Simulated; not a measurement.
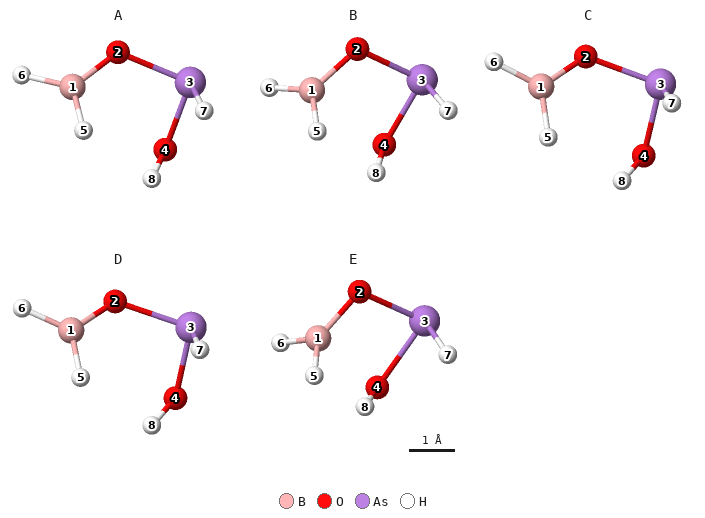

5 geometries from one relaxation of BAsH$_{4}$O$_{2}$, in shuffled order. Style: ball-and-stick. Shown at a tilt.

The run was meant to prepare an end point of a later path (torsion) calculation, from a guessed geometry; whether the relaxed structure still is that end point isn't judged here.

Level of theory: RKS BHLYP/def2-SVP. Set-up: no spin polarisation; force threshold 0.015 eV/Å; at most 40 steps.

**Order the frames from highest to lowest energy.**

E, B, A, D, C. They are steps 0, 2, 5, 7, 17, at +28.8 kcal/mol, +12.5 kcal/mol, +3.28 kcal/mol, +0.35 kcal/mol relative to the last. Over 16 accepted moves (17 points after the start) the energy falls by 28.8 kcal/mol. The largest force component goes from 2.3 to 0.0062 eV/Å. The line search rejected the trial step at point 12 of the run, counted from 0. The atom that moves furthest after the best rigid fit is H6 (1.43 Å). Largest moves by element: H 1.43 Å, O 0.75 Å, B 0.32 Å, As 0.16 Å. Some distances before and after: B1–O4 2.279 → 3.174 Å, As3–O4 1.918 → 1.763 Å, B1–O2 1.398 → 1.336 Å, B1–H6 1.239 → 1.200 Å. Among the angles between lasting bonds that change: B1–O2–As3 104.4° → 126.8°, As3–O4–H8 103.4° → 114.2°, O2–As3–O4 89.8° → 100.4°. Among other motions, groups turn about B1–O2 by about 90°, O2–As3 by about 30°. The run took 71 s on 2 threads of Arm Neoverse N1, with other jobs on the host, peak memory 0.2 GiB.
